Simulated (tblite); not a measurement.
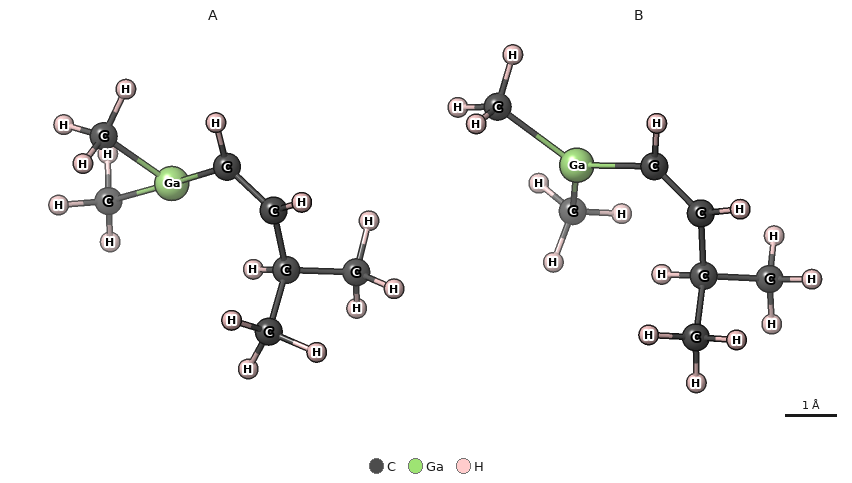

Two geometries of C₇H₁₅Ga, drawn at one scale. One is the start of a relaxation, the other its converged end. A ball-and-stick model, seen from a free direction.

Computed with GFN2-xTB geometry optimisation, gas phase in tblite. 

Which one is relaxed?

Answer. Structure B is the relaxed one. The atom that moves furthest after the best rigid fit is an H atom (1.84 Å). By element the largest moves are H 1.84 Å, C 0.92 Å, Ga 0.76 Å. Near-neighbour distances that change, for instance: C–Ga 1.833 → 2.048 Å, C–Ga 1.928 → 2.051 Å, C–Ga 2.140 → 2.032 Å, C–H 1.126 → 1.088 Å. Bond angles that change, for instance: C–Ga–C 169.6° → 127.1°, C–Ga–C 85.4° → 118.4°, C–Ga–C 86.6° → 114.3°. Among other motions, groups turn about C–C by about 35°. The energy falls by 273.4 kJ/mol in 151 geometry steps.

Cost: the GFN2-xTB geometry optimisation behind this (23 atoms in its input) took 4.3 s of wall time on one thread of Intel Xeon at 2.5 GHz, with a peak memory of 0.18 GiB. The host was shared with other jobs, which can slow a run.
